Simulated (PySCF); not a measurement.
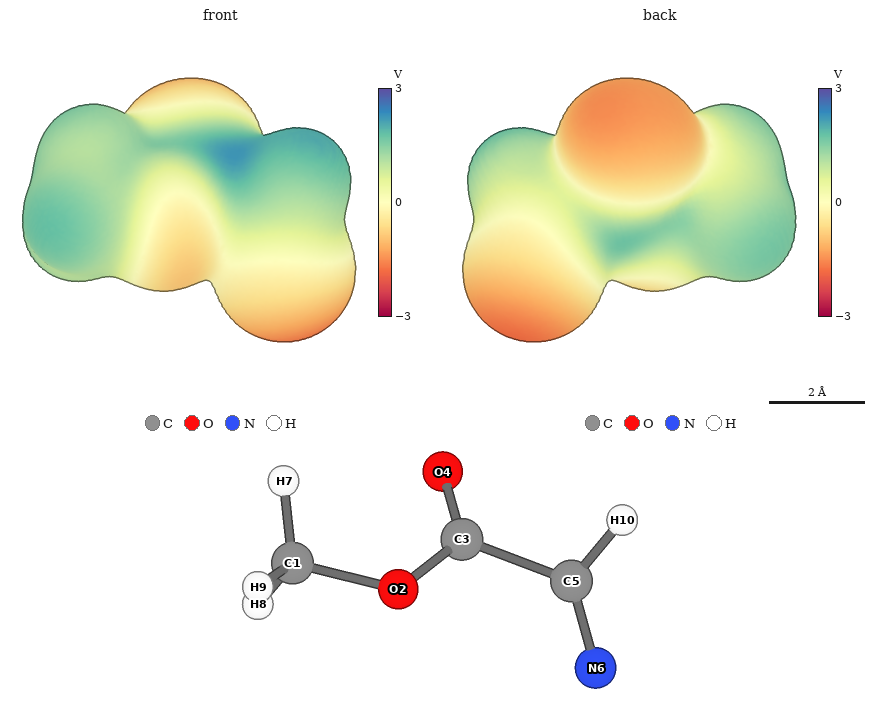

Figure 1: C3H4NO2 (SMILES COC(=O)C=[N]) (doublet). The electrostatic potential painted on the density surface at 0.004 e/bohr³, seen from the front and from behind; the colour scale runs from red (negative) to blue (positive). The bare structure is drawn below in the same view.

Geometry: GFN2-xTB.

The calculation used PySCF, UKS B3LYP, pcH-1 on C H N O, non-relativistic, mean-field spin-orbit, GIAO.

```xyz
10

C    -1.5676   -0.5879   -0.1759
O    -0.1534   -0.6188    0.0233
C     0.4720    0.5344    0.0663
O    -0.0035    1.6299   -0.0029
C     1.9911    0.3064    0.2183
N     2.6621   -0.2538   -0.6209
H    -2.0084    0.2574    0.3554
H    -1.7839   -0.4994   -1.2415
H    -1.9497   -1.5299    0.2092
H     2.3503    0.7663    1.1462
```

> Which sites attract a positive test charge, and which a negative one?

A positive charge is drawn to the negative regions and a negative charge to the positive ones. The most negative region (about −1.7 V) lies over N6, the most positive (about +2.2 V) over the π face of C3 and C5. N6 is a likely acceptor of a hydrogen bond.

The PySCF run behind this (10 atoms in its input) took 35 s of wall time on one thread of AMD EPYC, with a peak memory of 0.65 GiB. The host was shared with other jobs.
